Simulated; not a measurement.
A series of calculations on SiNH$_{7}$

### Relaxation

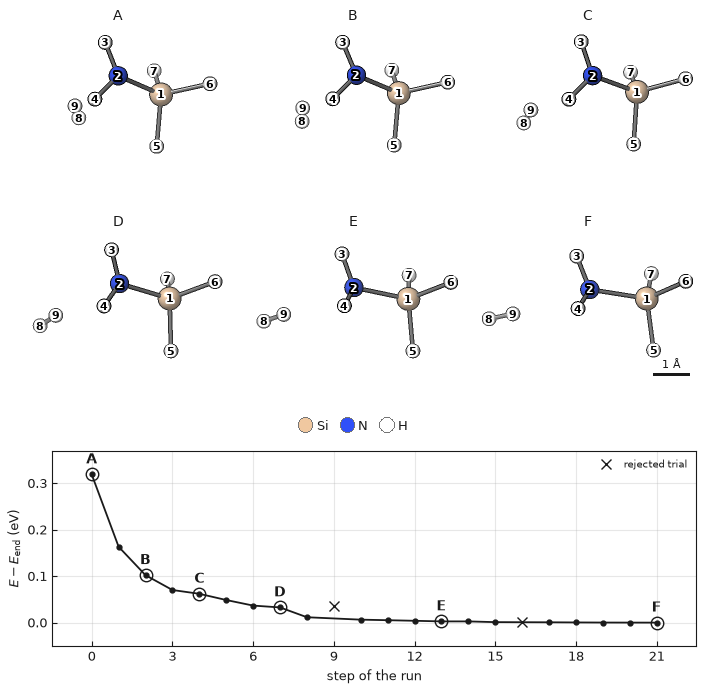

Frames of a relaxation of SiNH7, marked on the history of the run. Style: ball-and-stick. Shown from a free direction.

The run was meant to prepare an end point of a later path (reaction) calculation, from a guessed geometry; whether the relaxed structure still is that end point isn't judged here.

Theory: RKS CAM-B3LYP/6-31G*.

The input:
```yaml
crystal:
  periodic: [false, false, false]
  atoms:
    - { symbol: Si, position_ang: [-0.113901, 0.195808, 0.152457] }
    - { symbol: "N", position_ang: [-0.100894, 0.261794, 1.930058] }
    - { symbol: H, position_ang: [-0.851743, -0.146497, 2.472538] }
    - { symbol: H, position_ang: [0.7725, 0.270585, 2.437906] }
    - { symbol: H, position_ang: [1.28867, 0.269844, -0.311157] }
    - { symbol: H, position_ang: [-0.857871, 1.339453, -0.435269] }
    - { symbol: H, position_ang: [-0.755531, -1.048564, -0.3433] }
    - { symbol: H, position_ang: [1.252101, -1.993422, 0.850263] }
    - { symbol: H, position_ang: [1.015869, -1.651202, 1.426006] }
basis:
  gaussian: { orbitals: "6-31G*" }
hamiltonian:
  xc: cam_b3lyp
relax:
  f_tol: 0.03
  max_steps: 50
```

Command:
```bash
dft run input.yaml --threads 1 --pin off --max-ram 2048MiB --backend cpu --events-out ev --progress --plain --runs-dir out
```

What happens along the run?

Answer. Over 19 accepted moves (21 points after the start) the energy falls by 0.319 eV. Largest force component: 1.2 eV/Å at the start, 0.0058 eV/Å at the end. The line search rejected the trial steps at points 9, 16 of the run, counted from 0. The forces were under the threshold at step 18 (counted from 0), but the run went on from there. The atom that moves furthest after the best rigid fit is H8 (1.70 Å). Largest moves by element: H 1.70 Å, N 0.52 Å, Si 0.46 Å. Near-neighbour distances that change, for instance: Si1–N2 1.779 → 1.732 Å, H8–H9 0.710 → 0.747 Å, Si1–H6 1.486 → 1.492 Å, Si1–H5 1.479 → 1.483 Å. Among the angles between lasting bonds that change: N2–Si1–H6 111.7° → 116.2°, N2–Si1–H7 111.6° → 107.9°. The run took 39 s on 1 thread of Arm Neoverse V1, with other jobs on the host, peak memory 0.11 GiB. From step 0 to 2: H8 moves most (0.39 Å), energy −0.217 eV. From step 2 to 4: H8 moves most (0.40 Å), energy −0.040 eV. From step 4 to 7: H8 moves most (0.38 Å), energy −0.029 eV. From step 7 to 13: H3 moves most (0.43 Å), energy −0.030 eV. From step 13 to 21: H8 moves most (0.33 Å), energy −0.003 eV.

| step | E − E(0), eV | largest force component, eV/Å | note |
| --- | --- | --- | --- |
| 0 | 0.0000 | 1.1847 |  |
| 1 | -0.1556 | 0.6434 |  |
| 2 | -0.2167 | 0.3459 |  |
| 3 | -0.2486 | 0.1959 |  |
| 4 | -0.2568 | 0.3108 |  |
| 5 | -0.2702 | 0.1423 |  |
| 6 | -0.2822 | 0.3354 |  |
| 7 | -0.2861 | 0.6803 |  |
| 8 | -0.3072 | 0.0565 |  |
| 9 | -0.2833 | 0.8439 | rejected |
| 10 | -0.3124 | 0.0678 |  |
| 11 | -0.3136 | 0.1310 |  |
| 12 | -0.3149 | 0.0839 |  |
| 13 | -0.3162 | 0.0738 |  |
| 14 | -0.3162 | 0.2566 |  |
| 15 | -0.3178 | 0.0706 |  |
| 16 | -0.3172 | 0.1163 | rejected |
| 17 | -0.3181 | 0.0301 |  |
| 18 | -0.3184 | 0.0193 |  |
| 19 | -0.3187 | 0.0518 |  |
| 20 | -0.3188 | 0.0332 |  |
| 21 | -0.3188 | 0.0058 |  |

### Relaxation

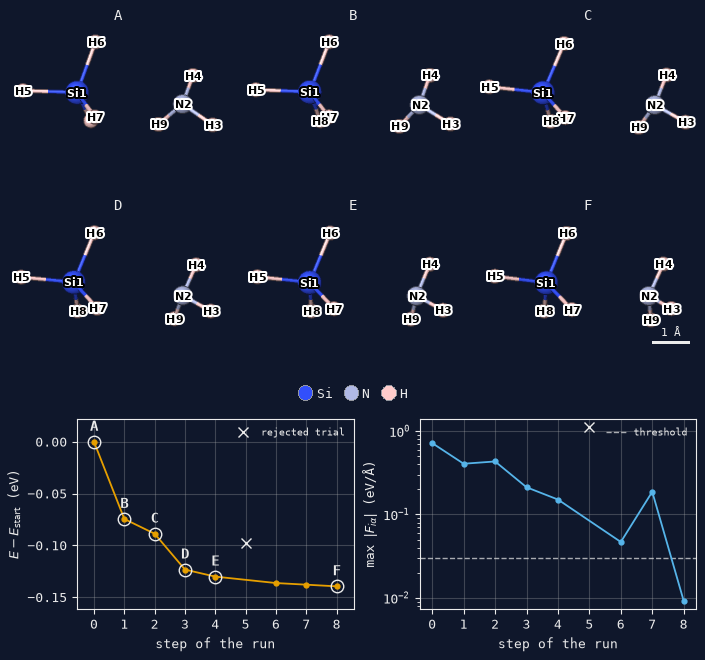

Frames of a relaxation of SiNH7, marked on the history of the run. Style: ball-and-stick. Shown at a tilt.

The run was meant to prepare an end point of a later path (reaction) calculation, from a guessed geometry; whether the relaxed structure still is that end point isn't judged here.

Computed with an electronic-structure code, RKS CAM-B3LYP/6-31G*.

The input:
```yaml
crystal:
  periodic: [false, false, false]
  atoms:
    - { symbol: Si, position_ang: [0.387602, -0.244578, -0.493845] }
    - { symbol: "N", position_ang: [-0.255302, -0.251809, 2.461866] }
    - { symbol: H, position_ang: [-0.78781, -0.752412, 3.171233] }
    - { symbol: H, position_ang: [0.125501, 0.580979, 2.90739] }
    - { symbol: H, position_ang: [1.046289, -0.333922, -1.826507] }
    - { symbol: H, position_ang: [0.244743, 1.187571, -0.149833] }
    - { symbol: H, position_ang: [-0.925628, -0.920482, -0.577706] }
    - { symbol: H, position_ang: [1.257096, -0.924313, 0.477119] }
    - { symbol: H, position_ang: [0.55671, -0.843235, 2.209782] }
basis:
  gaussian: { orbitals: "6-31G*" }
hamiltonian:
  xc: cam_b3lyp
relax:
  f_tol: 0.03
  max_steps: 50
output:
  orbitals: {}
```

Command:
```bash
dft run input.yaml --threads 1 --pin off --max-ram 2048MiB --backend cpu --events-out ev --progress --plain --runs-dir out
```

What happens along the run?

The atom that moves furthest after the best rigid fit is H9 (0.71 Å). Largest moves by element: H 0.71 Å, N 0.17 Å, Si 0.05 Å. Some distances before and after: N2–H9 1.036 → 1.017 Å, Si1–H8 1.470 → 1.481 Å, Si1–H5 1.489 → 1.494 Å. Over 7 accepted moves (8 points after the start) the energy falls by 0.139 eV. The largest force component goes from 0.72 to 0.0092 eV/Å. The line search rejected the trial step at point 5 of the run, counted from 0. Cost: 16 s on 1 thread of Arm Neoverse V1, with other jobs on the host, peak memory 0.11 GiB. From step 0 to 1: H9 moves most (0.20 Å), energy −0.074 eV. From step 1 to 2: H5 moves most (0.20 Å), energy −0.014 eV. From step 2 to 3: H9 moves most (0.20 Å), energy −0.035 eV. From step 3 to 4: H3 moves most (0.10 Å), energy −0.007 eV. From step 4 to 8: H3 moves most (0.22 Å), energy −0.009 eV.

```json
{"step": "0", "E − E(0), eV": "0.0000", "largest force component, eV/Å": "0.7185", "note": ""}
{"step": "1", "E − E(0), eV": "-0.0744", "largest force component, eV/Å": "0.4063", "note": ""}
{"step": "2", "E − E(0), eV": "-0.0887", "largest force component, eV/Å": "0.4329", "note": ""}
{"step": "3", "E − E(0), eV": "-0.1233", "largest force component, eV/Å": "0.2122", "note": ""}
{"step": "4", "E − E(0), eV": "-0.1300", "largest force component, eV/Å": "0.1511", "note": ""}
{"step": "5", "E − E(0), eV": "-0.0977", "largest force component, eV/Å": "1.1085", "note": "rejected"}
{"step": "6", "E − E(0), eV": "-0.1362", "largest force component, eV/Å": "0.0468", "note": ""}
{"step": "7", "E − E(0), eV": "-0.1378", "largest force component, eV/Å": "0.1872", "note": ""}
{"step": "8", "E − E(0), eV": "-0.1394", "largest force component, eV/Å": "0.0092", "note": ""}
```

### Path

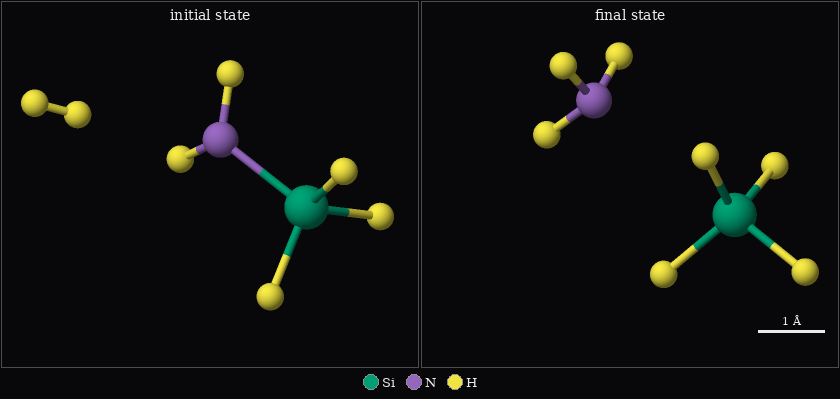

The two relaxed end points of a path for SiNH₇, made up at the start of SiNH₅ and H₂. The picture is a ball-and-stick view, seen from a free direction.

Theory: RKS CAM-B3LYP/6-31G*.

Set-up: 9 movable images; climbing image; force threshold 0.05 eV/Å; iteration limit 60.

Start:
```xyz
9

Si   -0.3223    0.6018   -0.0135
N     0.0565   -0.0660    1.5389
H    -0.6844   -0.4679    2.0985
H     0.7278    0.4064    2.1305
H     0.9558    0.8893   -0.7094
H    -1.1167    1.8652   -0.0121
H    -1.1080   -0.4073   -0.7654
H     1.7462   -2.9747    2.0599
H     1.3942   -2.3491    1.8521
```

End:
```xyz
9

Si    0.3882    0.0928   -0.4527
N    -0.0458   -0.6830    2.3914
H    -0.9974   -0.9878    2.5801
H     0.1472    0.0917    3.0210
H     0.6123    0.4813   -1.8780
H     0.4373    1.3428    0.3396
H    -0.9420   -0.5545   -0.3937
H     1.4802   -0.8397   -0.0914
H     0.5691   -1.4458    2.6632
```

Predict the minimum-energy path and its barrier.

Forward barrier 209.6 kJ/mol, backward barrier 204.3 kJ/mol, with image 5 at the top; the reaction energy is +5.4 kJ/mol. Breaking: H8–H9 (0.75 → 1.17 at the top → 2.96 Å), Si1–N2 (1.73 → 1.89 at the top → 2.98 Å). Forming: N2–H9 (2.66 → 1.20 at the top → 1.02 Å), Si1–H8 (4.62 → 1.95 at the top → 1.48 Å). The band is converged.

Energies of the converged images:

```
image  path (Å)  E (kJ/mol)
    0      0.00         0.0
    1      0.74         0.3
    2      1.49         1.4
    3      2.23         7.2
    4      2.98        56.3
    5      3.72       209.6
    6      4.73        98.7
    7      5.74        36.4
    8      6.74         8.4
    9      7.75         5.4
   10      8.77         5.4
```

The geometry at the top of the path:

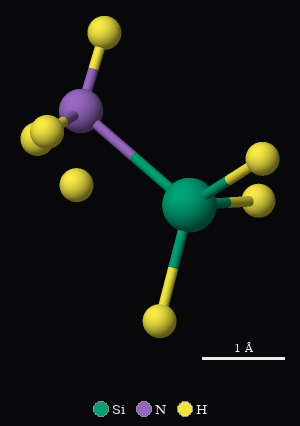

Limits of the set-up: the start holds two separate molecules, 2.7 Å apart at their closest, whose relative position is a soft coordinate and is computed without a dispersion correction.

Cost: 5.8 min on 1 thread of Arm Neoverse V1, with other jobs on the host, peak memory 0.1 GiB.
